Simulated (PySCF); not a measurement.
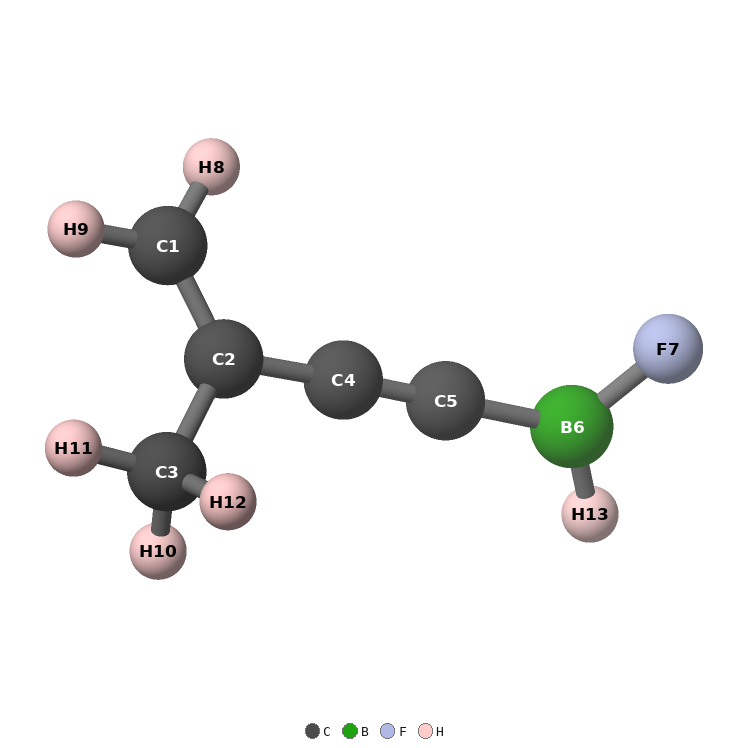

The geometry was computed by an optimisation with GFN2-xTB. No frequency run is at hand to confirm it as a minimum. Electric field gradients from the ground-state density, B3LYP/pcJ-1 (PySCF 2.14.0), non-relativistic apart from any core potentials.

Give the largest field-gradient component, the quadrupole coupling constant and the asymmetry for 11B at B6 (Q = 40.59 mb).

```
atom  V_zz (a.u.)  e²qQ/h (MHz)     η
  B6        0.423          4.03  0.60
```

The geometry is semi-empirical. Around B such bond lengths and angles can be off by a tenth of an ångström or more and by several degrees, and values that hang on the shape move with them.

Run time: the B3LYP/pcJ-1 indirect spin-spin coupling run behind this (13 atoms in its input) took 84 s (wall time) on one thread of Arm Neoverse N1, with a peak memory of 0.9 GiB. The host was shared with other jobs.
